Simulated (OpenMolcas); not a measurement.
**A workflow on CH4BFO2 (SMILES COB(O)F)**

We compute a series of 9 runs (HF/def2-SVP, CASSCF(2,2)/def2-SVP, CASPT2(2,2)/def2-SVP, CASPT2[IPEA 0](2,2)/def2-SVP, SC-NEVPT2(2,2)/def2-SVP, PC-NEVPT2(2,2)/def2-SVP, MC-PDFT[tPBE](2,2)/def2-SVP, MC-PDFT[ftPBE](2,2)/def2-SVP, and more) of CH4BFO2. 

Program for the calculation: OpenMolcas 26.06.

## Step 1: The system as given

CH4BFO2 has 9 atoms, charge 0, and is taken as a singlet. SMILES: `COB(O)F`. The B3–F5 distance was set to 2.406 Å, away from the relaxed value. At this shape a bond of the SMILES string is far longer than usual.

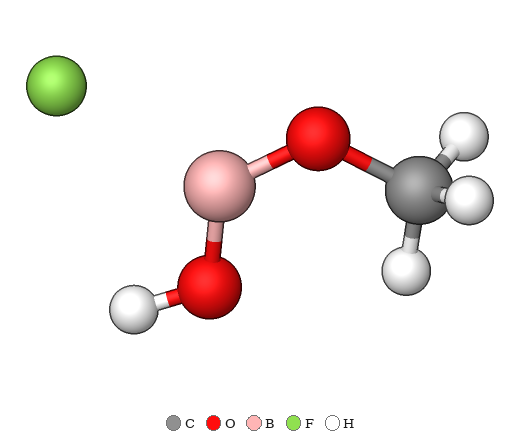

Viewed from a chosen angle; carbon grey, oxygen red, boron pink, fluorine green, hydrogen white.

## Step 2: The energy at HF/def2-SVP (run 1)

step1.inp

```
>>> EXPORT MOLCAS_PRINT=2

&GATEWAY
  BasLib=$CurrDir
  Coord
  9
  angstrom
  C       -0.714179       0.273064      -2.130522
  O       -0.551879       0.471364      -0.740022
  B        0.255521      -0.303336       0.004878
  O        0.975521      -1.332536      -0.519922
  F        0.401500       0.187700       2.355300
  H       -1.766379       0.066964      -2.336022
  H       -0.105579      -0.555936      -2.495822
  H       -0.427979       1.188764      -2.651222
  H        1.502821      -1.788336       0.139378
  Basis=def2-SVP
  Group=NoSym

&SEWARD

&SCF
  PrOrbitals=1
```

The basis set def2-SVP is read from a file made from the Basis Set Exchange's data (not shown).

Launch:

```bash
$ export MOLCAS_MEM=1860
$ pymolcas step1.inp > step1.log
```

Output:

```text
--- Start Module: gateway ---
[...]
--- Stop Module: gateway /rc=_RC_ALL_IS_WELL_ ---
--- Start Module: seward ---
[...]
      Basis functions           90
--- Stop Module: seward /rc=_RC_ALL_IS_WELL_ ---
[...]
--- Start Module: scf ---
[...]
       Convergence after  13 Iterations
[...]
::    Total SCF energy                               -313.7621105312
[...]
      Total spin, S                                     0.0000000000
[...]
      Total electronic charge=   40.000000
      Total            charge=   -0.000000
[...]
      Dipole Moment (debye):
      Origin of the operator (angstrom)=    0.1005   -0.1457   -0.1066
                   X=  3.6301E-01               Y= -2.4338E+00               Z= -6.9906E+00           Total=  7.4111E+00
      Quadrupole Moment (debye*angstrom):
[...]
--- Stop Module: scf /rc=_RC_ALL_IS_WELL_ ---
[...]
```

Wall time 5.7 s (1 thread of Intel Xeon 6975P-C (Granite Rapids), shared host); peak memory 0.49 GiB.

## Step 3: A single-point energy at CASSCF(2,2)/def2-SVP (run 2)

step2.input

```
&GATEWAY
BasLib = $CurrDir
Coord
9
angstrom
C       -0.714179       0.273064      -2.130522
O       -0.551879       0.471364      -0.740022
B        0.255521      -0.303336       0.004878
O        0.975521      -1.332536      -0.519922
F        0.401500       0.187700       2.355300
H       -1.766379       0.066964      -2.336022
H       -0.105579      -0.555936      -2.495822
H       -0.427979       1.188764      -2.651222
H        1.502821      -1.788336       0.139378
Basis = def2-SVP
Group = NoSym
&SEWARD
&RASSCF
FileOrb = $CurrDir/step1.ScfOrb
Spin = 1
Nactel = 2 0 0
Inactive = 19
Ras2 = 2
OrbListing = Few
```

The basis set def2-SVP is read from a file made from the Basis Set Exchange's data (not shown).

Launch:

```bash
$ export MOLCAS_MEM=1860
$ pymolcas step2.input > step2.log
```

Output:

```text
--- Start Module: gateway ---
[...]
--- Stop Module: gateway /rc=_RC_ALL_IS_WELL_ ---
--- Start Module: seward ---
[...]
      Basis functions           90
--- Stop Module: seward /rc=_RC_ALL_IS_WELL_ ---
[...]
--- Start Module: rasscf ---
[...]
      Number of active orbitals                  2
[...]
      Spin quantum number                      0.0
[...]
      Active orbitals                            2
[...]
      Number of CSFs                             3
[...]
      Number of root(s) required                 1
[...]
      Convergence after 25 iterations
[...]
      printout of CI-coefficients larger than  0.05 for root  1
      energy=    -313.810624
      conf/sym  11     Coeff  Weight
             1  20   0.95347 0.90911
             3  02  -0.30149 0.09089
      Natural orbitals and occupation numbers for root  1
      sym 1:   1.818213   0.181787
      ************************************************************************************************************************
      *                                                    Final results                                                     *
[...]
::    RASSCF root number  1 Total energy:   -313.81062376
[...]
      Total electronic charge=   40.000000
      Total            charge=   -0.000000
[...]
      Dipole Moment (debye):
      Origin of the operator (angstrom)=    0.1005   -0.1457   -0.1066
                   X=  5.5909E-01               Y= -1.7538E+00               Z= -3.7623E+00           Total=  4.1885E+00
      Quadrupole Moment (debye*angstrom):
[...]
--- Stop Module: rasscf /rc=_RC_ALL_IS_WELL_ ---
[...]
```

It took 13 s on 1 thread of Intel Xeon 6975P-C (Granite Rapids), shared host; peak memory 0.49 GiB.

Runs 3 to 7 aren't shown in full; the table further down has their settings and results.

## Step 4: A single-point energy at MC-PDFT[ftPBE](2,2)/def2-SVP (run 8)

step8.input

```
* CH4BFO2 MC-PDFT
&GATEWAY
BasLib=$CurrDir
Coord
9
angstrom
C       -0.714179       0.273064      -2.130522
O       -0.551879       0.471364      -0.740022
B        0.255521      -0.303336       0.004878
O        0.975521      -1.332536      -0.519922
F        0.401500       0.187700       2.355300
H       -1.766379       0.066964      -2.336022
H       -0.105579      -0.555936      -2.495822
H       -0.427979       1.188764      -2.651222
H        1.502821      -1.788336       0.139378
Basis=def2-SVP
Group=NoSym
&SEWARD
&RASSCF
FileOrb=$CurrDir/step2.RasOrb
Spin=1
Nactel=2 0 0
Inactive=19
Ras2=2
OrbListing=Few
&MCPDFT
KSDFT=FT:PBE
```

The basis set def2-SVP is read from a file made from the Basis Set Exchange's data (not shown).

Launch:

```bash
$ export MOLCAS_MEM=1860
$ pymolcas step8.input > step8.log
```

Output:

```text
--- Start Module: gateway ---
[...]
--- Stop Module: gateway /rc=_RC_ALL_IS_WELL_ ---
[...]
      Basis functions           90
[...]
--- Start Module: rasscf ---
[...]
      Number of active orbitals                  2
[...]
      Spin quantum number                      0.0
[...]
      Active orbitals                            2
[...]
      Number of CSFs                             3
[...]
      Number of root(s) required                 1
[...]
      Convergence after  4 iterations
[...]
      printout of CI-coefficients larger than  0.05 for root  1
      energy=    -313.810624
      conf/sym  11     Coeff  Weight
             1  20   0.95347 0.90911
             3  02  -0.30147 0.09089
      Natural orbitals and occupation numbers for root  1
      sym 1:   1.818227   0.181773
      ************************************************************************************************************************
      *                                                    Final results                                                     *
[...]
::    RASSCF root number  1 Total energy:   -313.81062376
[...]
      Total electronic charge=   40.000000
      Total            charge=   -0.000000
[...]
      Dipole Moment (debye):
      Origin of the operator (angstrom)=    0.1005   -0.1457   -0.1066
                   X=  5.5907E-01               Y= -1.7538E+00               Z= -3.7626E+00           Total=  4.1887E+00
      Quadrupole Moment (debye*angstrom):
[...]
--- Stop Module: rasscf /rc=_RC_ALL_IS_WELL_ ---
[...]
--- Start Module: mcpdft ---
[...]
::    MCPDFT root number  1 Total energy:   -315.11747325
--- Stop Module: mcpdft /rc=_RC_ALL_IS_WELL_ ---
[...]
```

Wall time 7.2 s (1 thread of Intel Xeon 6975P-C (Granite Rapids), shared host); peak memory 0.49 GiB.

## Step 5: A single-point energy at MRCI(2,2)/def2-SVP (run 9)

step9.input

```
* CH4BFO2 MRCI

&GATEWAY
  BASLIB = $CurrDir
  COORD
  9
  angstrom
  C       -0.714179       0.273064      -2.130522
  O       -0.551879       0.471364      -0.740022
  B        0.255521      -0.303336       0.004878
  O        0.975521      -1.332536      -0.519922
  F        0.401500       0.187700       2.355300
  H       -1.766379       0.066964      -2.336022
  H       -0.105579      -0.555936      -2.495822
  H       -0.427979       1.188764      -2.651222
  H        1.502821      -1.788336       0.139378
  BASIS = def2-SVP
  GROUP = NoSym

&SEWARD

&RASSCF
  FILEORB = $CurrDir/step2.RasOrb
  SPIN = 1
  NACTEL = 2 0 0
  INACTIVE = 19
  RAS2 = 2
  ORBLISTING = Few

&MOTRA
  LUMORB
  FROZEN = 5

&GUGA
  ELECTRONS = 30
  SPIN = 1
  INACTIVE = 14
  ACTIVE = 2
  CIALL = 1

&MRCI
  SDCI
```

The basis set def2-SVP is read from a file made from the Basis Set Exchange's data (not shown).

Launch:

```bash
$ export MOLCAS_MEM=1860
$ pymolcas step9.input > step9.log
```

Output:

```text
--- Start Module: gateway ---
[...]
--- Stop Module: gateway /rc=_RC_ALL_IS_WELL_ ---
[...]
      Basis functions           90
[...]
      Number of active orbitals                  2
[...]
      Spin quantum number                      0.0
[...]
      Active orbitals                            2
[...]
      Number of CSFs                             3
[...]
      Number of root(s) required                 1
[...]
      Convergence after  4 iterations
[...]
      printout of CI-coefficients larger than  0.05 for root  1
      energy=    -313.810624
      conf/sym  11     Coeff  Weight
             1  20   0.95347 0.90911
             3  02  -0.30147 0.09089
      Natural orbitals and occupation numbers for root  1
      sym 1:   1.818227   0.181773
      ************************************************************************************************************************
      *                                                    Final results                                                     *
[...]
::    RASSCF root number  1 Total energy:   -313.81062376
[...]
      Dipole Moment (debye):
      Origin of the operator (angstrom)=    0.1005   -0.1457   -0.1066
                   X=  5.5907E-01               Y= -1.7538E+00               Z= -3.7626E+00           Total=  4.1887E+00
      Quadrupole Moment (debye*angstrom):
[...]
--- Start Module: guga ---
[...]
--- Stop Module: guga /rc=_RC_ALL_IS_WELL_ ---
[...]
       (But an ACPF correction will be computed)
       USE THE DEFAULT ACPF G-VALUE GFAC=   6.6666666666666666E-002
[...]
                      CI ENERGY:  -314.47604539
[...]
                ACPF CORRECTION:    -0.09609844
[...]
      Total electronic charge=   40.000000
      Total            charge=    0.000000
[...]
     ACPF CORRECTION:     -0.09609844
[...]
  CI State   1     Total energy:   -314.47604539     QDav:     -0.10403579     QACPF:     -0.09609844
[...]
```

Wall time 84 s (1 thread of Intel Xeon 6975P-C (Granite Rapids), shared host); peak memory 0.49 GiB.

## Step 6: All runs side by side

| run | level | active rule | inactive | energy (Eh) | dipole moment (D) of the reference | wall time |
| --- | --- | --- | --- | --- | --- | --- |
| 1 | HF/def2-SVP | – | – | -313.762111 | 7.41 | 5.7 s |
| 2 | CASSCF(2,2)/def2-SVP | frontier window | 19 | -313.810624 | 4.19 | 13 s |
| 3 | CASPT2(2,2)/def2-SVP | frontier window | 19 | -314.553533 | 4.19 | 7.2 s |
| 4 | CASPT2[IPEA 0](2,2)/def2-SVP | frontier window | 19 | -314.555991 | 4.19 | 6.6 s |
| 5 | SC-NEVPT2(2,2)/def2-SVP | frontier window | 19 | -314.553060 | 4.19 | 6.3 s |
| 6 | PC-NEVPT2(2,2)/def2-SVP | frontier window | 19 | -314.553310 | 4.19 | 6 s |
| 7 | MC-PDFT[tPBE](2,2)/def2-SVP | frontier window | 19 | -315.003360 | 4.19 | 7.8 s |
| 8 | MC-PDFT[ftPBE](2,2)/def2-SVP | frontier window | 19 | -315.117473 | 4.19 | 7.2 s |
| 9 | MRCI(2,2)/def2-SVP | frontier window | 19 | -314.476045 | 4.19 | 84 s |

## Step 7: Results

| quantity | value |
| --- | --- |
| run 9, MRCI(2,2)/def2-SVP: total energy | -314.47605 Eh |
| run 9, MRCI(2,2)/def2-SVP: dipole moment (CASSCF density) | 4.19 D |

**Reading.** Below the HF energy at the same shape and in the same basis (def2-SVP): CASSCF(2,2) -48.5 mEh; CASPT2(2,2) -791.4 mEh; CASPT2[IPEA 0](2,2) -793.9 mEh; SC-NEVPT2(2,2) -790.9 mEh; PC-NEVPT2(2,2) -791.2 mEh; MRCI(2,2) -713.9 mEh. Active-space methods hold only the correlation inside their space unless a perturbation or CI step follows. All runs together took 2.4 min, the longest 84 s.
